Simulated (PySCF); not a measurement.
# PH3: NMR shifts at several levels of theory, part 2 of 2

PySCF 2.14.0. Atoms count from 0. The steps go on from the part before.

### 8 Nuclear shieldings: HSE06/pcSseg-2

Job settings and geometry (Å):

```
{"job": {"kind": "nmr", "xc": "HSE06", "basis": "pcSseg-2", "pop": false}, "charge": 0, "multiplicity": 1}
P     -0.001477     0.003466     0.570380
H     -0.558658     1.008622    -0.205648
H      1.158342    -0.016325    -0.189555
H     -0.587973    -0.990990    -0.198030
```

Level: GIAO HSE06/pcSseg-2 NMR shielding, non-relativistic, gas phase.

Standard output:

```text
coarse grid: 3488 points
cycle   1  E = -343.0294104978  dE = -1.346e-01  |g| = 1.162e-01  |ddm| = 1.207e+00
cycle   2  E = -343.0311606624  dE = -1.750e-03  |g| = 6.837e-02  |ddm| = 2.148e-01
cycle   3  E = -343.0326802683  dE = -1.520e-03  |g| = 2.476e-02  |ddm| = 1.027e-01
cycle   4  E = -343.0327830916  dE = -1.028e-04  |g| = 1.757e-03  |ddm| = 2.009e-02
cycle   5  E = -343.0327837328  dE = -6.412e-07  |g| = 6.627e-04  |ddm| = 2.084e-03
final grid: 28048 points
cycle   6  E = -343.0386530213  dE = -1.403e-05  |g| = 2.461e-03  |ddm| = 1.153e-02
cycle   7  E = -343.0386533035  dE = -2.821e-07  |g| = 1.046e-03  |ddm| = 1.217e-03
cycle   8  E = -343.0386533914  dE = -8.794e-08  |g| = 9.710e-05  |ddm| = 5.324e-04
cycle   9  E = -343.0386533936  dE = -2.251e-09  |g| = 1.442e-05  |ddm| = 7.283e-05
cycle  10  E = -343.0386533937  dE = -5.588e-11  |g| = 4.847e-06  |ddm| = 1.762e-05
converged SCF energy = -343.0386533937

GIAO shielding tensors (ppm)
atom      isotropic    diamagn.    paramagn.     s11        s22        s33       span
  0 P      601.378     966.150    -364.772    552.972    625.560    625.602     72.631
  1 H       30.202      30.371      -0.169     25.933     26.885     37.787     11.854
  2 H       30.201      30.369      -0.168     25.933     26.885     37.787     11.854
  3 H       30.200      30.369      -0.169     25.931     26.883     37.784     11.853
```

Run time: 1.8 s. Hardware: 1 thread, shared host.

Key values: σ P0 601.4, H1 30.20 ppm (means over like atoms).

### 9 Nuclear shieldings: revPBE/pcSseg-2

Job settings and geometry (Å):

```
{"job": {"kind": "nmr", "xc": "revPBE", "basis": "pcSseg-2", "pop": false}, "charge": 0, "multiplicity": 1}
P     -0.001477     0.003466     0.570380
H     -0.558658     1.008622    -0.205648
H      1.158342    -0.016325    -0.189555
H     -0.587973    -0.990990    -0.198030
```

Level: GIAO revPBE/pcSseg-2 NMR shielding, non-relativistic, gas phase.

Standard output:

```text
coarse grid: 3488 points
cycle   1  E = -343.0816713732  dE = -1.195e-01  |g| = 1.429e-01  |ddm| = 1.237e+00
cycle   2  E = -343.0837649554  dE = -2.094e-03  |g| = 1.030e-01  |ddm| = 2.905e-01
cycle   3  E = -343.0873447315  dE = -3.580e-03  |g| = 3.670e-02  |ddm| = 1.518e-01
cycle   4  E = -343.0875547250  dE = -2.100e-04  |g| = 4.218e-03  |ddm| = 2.901e-02
cycle   5  E = -343.0875598484  dE = -5.123e-06  |g| = 1.199e-03  |ddm| = 5.344e-03
final grid: 28048 points
cycle   6  E = -343.0931581724  dE = -2.487e-05  |g| = 2.264e-03  |ddm| = 2.189e-02
cycle   7  E = -343.0931583982  dE = -2.258e-07  |g| = 2.136e-03  |ddm| = 4.491e-03
cycle   8  E = -343.0931595155  dE = -1.117e-06  |g| = 2.121e-04  |ddm| = 2.138e-03
cycle   9  E = -343.0931595229  dE = -7.324e-09  |g| = 1.111e-04  |ddm| = 2.703e-04
cycle  10  E = -343.0931595266  dE = -3.770e-09  |g| = 7.795e-06  |ddm| = 1.015e-04
cycle  11  E = -343.0931595267  dE = -2.069e-11  |g| = 8.558e-07  |ddm| = 1.139e-05
converged SCF energy = -343.0931595267

GIAO shielding tensors (ppm)
atom      isotropic    diamagn.    paramagn.     s11        s22        s33       span
  0 P      597.254     966.460    -369.206    547.178    622.271    622.314     75.135
  1 H       30.329      30.496      -0.167     26.121     27.118     37.746     11.625
  2 H       30.328      30.494      -0.166     26.121     27.118     37.746     11.625
  3 H       30.326      30.494      -0.167     26.119     27.117     37.743     11.624
```

It took 1.4 s on 1 thread, shared host.

This run: σ P0 597.3, H1 30.33 ppm (means over like atoms).

### 10 NMR shieldings: OLYP/pcSseg-2

Job settings and geometry (Å):

```
{"job": {"kind": "nmr", "xc": "OLYP", "basis": "pcSseg-2", "pop": false}, "charge": 0, "multiplicity": 1}
P     -0.001477     0.003466     0.570380
H     -0.558658     1.008622    -0.205648
H      1.158342    -0.016325    -0.189555
H     -0.587973    -0.990990    -0.198030
```

Level: GIAO OLYP/pcSseg-2 NMR shielding, non-relativistic, gas phase.

Standard output:

```text
coarse grid: 3488 points
cycle   1  E = -343.1480474767  dE = -1.193e-01  |g| = 1.322e-01  |ddm| = 1.248e+00
cycle   2  E = -343.1495520987  dE = -1.505e-03  |g| = 1.212e-01  |ddm| = 3.365e-01
cycle   3  E = -343.1547203856  dE = -5.168e-03  |g| = 2.568e-02  |ddm| = 1.653e-01
cycle   4  E = -343.1548031597  dE = -8.277e-05  |g| = 4.494e-03  |ddm| = 1.734e-02
cycle   5  E = -343.1548091144  dE = -5.955e-06  |g| = 1.219e-03  |ddm| = 5.706e-03
final grid: 28048 points
cycle   6  E = -343.1599749520  dE = -3.911e-05  |g| = 4.259e-03  |ddm| = 2.573e-02
cycle   7  E = -343.1599753691  dE = -4.171e-07  |g| = 2.800e-03  |ddm| = 6.903e-03
cycle   8  E = -343.1599778353  dE = -2.466e-06  |g| = 1.160e-03  |ddm| = 4.406e-03
cycle   9  E = -343.1599781057  dE = -2.704e-07  |g| = 1.135e-04  |ddm| = 1.051e-03
cycle  10  E = -343.1599781093  dE = -3.541e-09  |g| = 2.250e-05  |ddm| = 1.001e-04
cycle  11  E = -343.1599781095  dE = -1.864e-10  |g| = 1.127e-06  |ddm| = 2.717e-05
converged SCF energy = -343.1599781095

GIAO shielding tensors (ppm)
atom      isotropic    diamagn.    paramagn.     s11        s22        s33       span
  0 P      601.981     966.683    -364.702    553.066    626.418    626.460     73.394
  1 H       30.337      30.582      -0.245     26.151     27.148     37.712     11.561
  2 H       30.337      30.580      -0.243     26.151     27.147     37.712     11.561
  3 H       30.335      30.580      -0.245     26.149     27.146     37.709     11.560
```

Wall time 1.4 s (1 thread, shared host).

This run: σ P0 602.0, H1 30.34 ppm (means over like atoms).

### 11 Shielding tensors: HCTH407/pcSseg-2

Job settings and geometry (Å):

```
{"job": {"kind": "nmr", "xc": "HCTH407", "basis": "pcSseg-2", "pop": false}, "charge": 0, "multiplicity": 1}
P     -0.001477     0.003466     0.570380
H     -0.558658     1.008622    -0.205648
H      1.158342    -0.016325    -0.189555
H     -0.587973    -0.990990    -0.198030
```

With the program's defaults for keys left out, this is: GIAO HCTH407/pcSseg-2 NMR shielding, non-relativistic, gas phase.

Standard output:

```text
coarse grid: 3488 points
cycle   1  E = -343.2045192986  dE = -1.187e-01  |g| = 1.385e-01  |ddm| = 1.245e+00
cycle   2  E = -343.2059816920  dE = -1.462e-03  |g| = 1.400e-01  |ddm| = 3.614e-01
cycle   3  E = -343.2122558516  dE = -6.274e-03  |g| = 2.040e-02  |ddm| = 1.702e-01
cycle   4  E = -343.2123154117  dE = -5.956e-05  |g| = 4.907e-03  |ddm| = 1.461e-02
cycle   5  E = -343.2123225806  dE = -7.169e-06  |g| = 1.028e-03  |ddm| = 5.589e-03
final grid: 28048 points
cycle   6  E = -343.2147957537  dE = -2.687e-05  |g| = 3.316e-03  |ddm| = 1.816e-02
cycle   7  E = -343.2147961698  dE = -4.161e-07  |g| = 1.203e-03  |ddm| = 2.138e-03
cycle   8  E = -343.2147964248  dE = -2.550e-07  |g| = 3.826e-04  |ddm| = 1.217e-03
cycle   9  E = -343.2147964634  dE = -3.855e-08  |g| = 4.245e-05  |ddm| = 3.708e-04
cycle  10  E = -343.2147964636  dE = -2.580e-10  |g| = 1.968e-05  |ddm| = 5.854e-05
converged SCF energy = -343.2147964636

GIAO shielding tensors (ppm)
atom      isotropic    diamagn.    paramagn.     s11        s22        s33       span
  0 P      601.495     967.196    -365.701    551.851    626.293    626.340     74.489
  1 H       30.253      30.483      -0.229     26.057     27.049     37.653     11.596
  2 H       30.252      30.480      -0.228     26.056     27.047     37.653     11.596
  3 H       30.251      30.480      -0.229     26.055     27.047     37.651     11.595
```

Wall time 1.4 s (1 thread, shared host).

This run: σ P0 601.5, H1 30.25 ppm (means over like atoms).

### 12 Shielding tensors: wB97X/pcSseg-2

Job settings and geometry (Å):

```
{"job": {"kind": "nmr", "xc": "wB97X", "basis": "pcSseg-2", "pop": false}, "charge": 0, "multiplicity": 1}
P     -0.001477     0.003466     0.570380
H     -0.558658     1.008622    -0.205648
H      1.158342    -0.016325    -0.189555
H     -0.587973    -0.990990    -0.198030
```

Level: GIAO wB97X/pcSseg-2 NMR shielding, non-relativistic, gas phase.

Standard output:

```text
coarse grid: 3488 points
cycle   1  E = -343.1395567399  dE = -2.007e-01  |g| = 1.262e-01  |ddm| = 1.193e+00
cycle   2  E = -343.1454315017  dE = -5.875e-03  |g| = 4.728e-02  |ddm| = 1.538e-01
cycle   3  E = -343.1459834365  dE = -5.519e-04  |g| = 9.681e-03  |ddm| = 3.476e-02
cycle   4  E = -343.1460546204  dE = -7.118e-05  |g| = 3.793e-03  |ddm| = 1.958e-02
cycle   5  E = -343.1460598224  dE = -5.202e-06  |g| = 6.989e-04  |ddm| = 5.410e-03
final grid: 28048 points
cycle   6  E = -343.1519926622  dE = -2.513e-05  |g| = 2.013e-03  |ddm| = 1.331e-02
cycle   7  E = -343.1519935425  dE = -8.803e-07  |g| = 9.544e-04  |ddm| = 2.769e-03
cycle   8  E = -343.1519937015  dE = -1.590e-07  |g| = 1.638e-04  |ddm| = 7.914e-04
cycle   9  E = -343.1519937110  dE = -9.552e-09  |g| = 4.285e-05  |ddm| = 1.919e-04
cycle  10  E = -343.1519937122  dE = -1.151e-09  |g| = 7.218e-06  |ddm| = 8.177e-05
cycle  11  E = -343.1519937122  dE = -6.543e-11  |g| = 1.171e-06  |ddm| = 3.172e-05
converged SCF energy = -343.1519937122

GIAO shielding tensors (ppm)
atom      isotropic    diamagn.    paramagn.     s11        s22        s33       span
  0 P      602.092     966.000    -363.908    555.621    625.303    625.352     69.730
  1 H       30.234      30.522      -0.287     25.968     26.923     37.812     11.844
  2 H       30.233      30.518      -0.285     25.966     26.921     37.811     11.844
  3 H       30.232      30.519      -0.287     25.966     26.921     37.809     11.843
```

Run time: 1.4 s. Hardware: 1 thread, shared host.

In short: σ P0 602.1, H1 30.23 ppm (means over like atoms).

### 13 Shielding tensors: X3LYP/pcSseg-2

Job settings and geometry (Å):

```
{"job": {"kind": "nmr", "xc": "X3LYP", "basis": "pcSseg-2", "pop": false}, "charge": 0, "multiplicity": 1}
P     -0.001477     0.003466     0.570380
H     -0.558658     1.008622    -0.205648
H      1.158342    -0.016325    -0.189555
H     -0.587973    -0.990990    -0.198030
```

Level: GIAO X3LYP/pcSseg-2 NMR shielding, non-relativistic, gas phase.

Standard output:

```text
coarse grid: 3488 points
cycle   1  E = -343.1273345306  dE = -1.435e-01  |g| = 1.072e-01  |ddm| = 1.197e+00
cycle   2  E = -343.1290663136  dE = -1.732e-03  |g| = 6.387e-02  |ddm| = 2.188e-01
cycle   3  E = -343.1303769811  dE = -1.311e-03  |g| = 2.287e-02  |ddm| = 9.549e-02
cycle   4  E = -343.1304591788  dE = -8.220e-05  |g| = 1.692e-03  |ddm| = 1.835e-02
cycle   5  E = -343.1304596622  dE = -4.833e-07  |g| = 4.616e-04  |ddm| = 1.645e-03
final grid: 28048 points
cycle   6  E = -343.1329279826  dE = -6.228e-06  |g| = 1.179e-03  |ddm| = 7.674e-03
cycle   7  E = -343.1329280456  dE = -6.300e-08  |g| = 8.837e-04  |ddm| = 1.614e-03
cycle   8  E = -343.1329282114  dE = -1.658e-07  |g| = 7.349e-05  |ddm| = 8.316e-04
cycle   9  E = -343.1329282128  dE = -1.369e-09  |g| = 1.280e-05  |ddm| = 9.015e-05
cycle  10  E = -343.1329282128  dE = -4.690e-11  |g| = 2.056e-06  |ddm| = 1.338e-05
converged SCF energy = -343.1329282128

GIAO shielding tensors (ppm)
atom      isotropic    diamagn.    paramagn.     s11        s22        s33       span
  0 P      586.010     965.888    -379.879    539.568    609.209    609.252     69.684
  1 H       30.344      30.467      -0.123     26.186     27.138     37.707     11.521
  2 H       30.343      30.465      -0.122     26.186     27.138     37.706     11.521
  3 H       30.341      30.464      -0.123     26.184     27.137     37.704     11.520
```

Run time: 1.1 s. Hardware: 1 thread, shared host.

This run: σ P0 586.0, H1 30.34 ppm (means over like atoms).

### 14 Side by side: NMR shifts

Isotropic shieldings (ppm), means over like atoms, with basis size and wall time:

```csv
run,H1,P0,functions,time
WP04/pcSseg-2,30.70,546.2,85,1.1 s
B97-2/pcSseg-2,30.30,599.8,85,1.1 s
BHandHLYP/pcSseg-2,30.35,592.0,85,1 s
CAM-B3LYP/pcSseg-2,30.27,589.8,85,1.3 s
wB97X-D/pcSseg-2,30.26,597.0,85,1.3 s
LC-wPBE/pcSseg-2,30.22,602.9,85,1.6 s
HSE06/pcSseg-2,30.20,601.4,85,1.8 s
revPBE/pcSseg-2,30.33,597.3,85,1.4 s
OLYP/pcSseg-2,30.34,602.0,85,1.4 s
HCTH407/pcSseg-2,30.25,601.5,85,1.4 s
wB97X/pcSseg-2,30.23,602.1,85,1.4 s
X3LYP/pcSseg-2,30.34,586.0,85,1.1 s
```

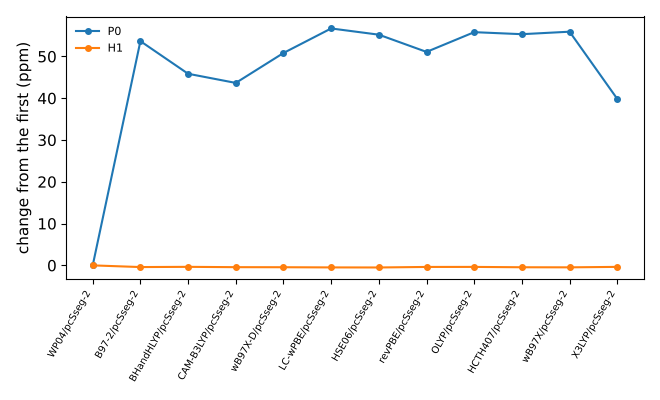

How the tabulated atoms move from run to run.

### 15 Results

What follows sums up all 2 parts.

```
                                                              quantity                  value
shieldings of H, P (WP04/pcSseg-2, a mean where the table joins atoms)  H1 30.7, P0 546.2 ppm
                                          range of the shielding of P0     546.2 to 602.9 ppm
```

Single values in the summary come from the first run of each kind that ended normally (WP04/pcSseg-2), which need not be the best level. At WP04/pcSseg-2: The largest span, 52 ppm, is at P0, where the paramagnetic term is -423 ppm. Across the 12 runs the shielding of P0 moves most, between 546.2 (WP04/pcSseg-2) and 602.9 ppm (LC-wPBE/pcSseg-2).
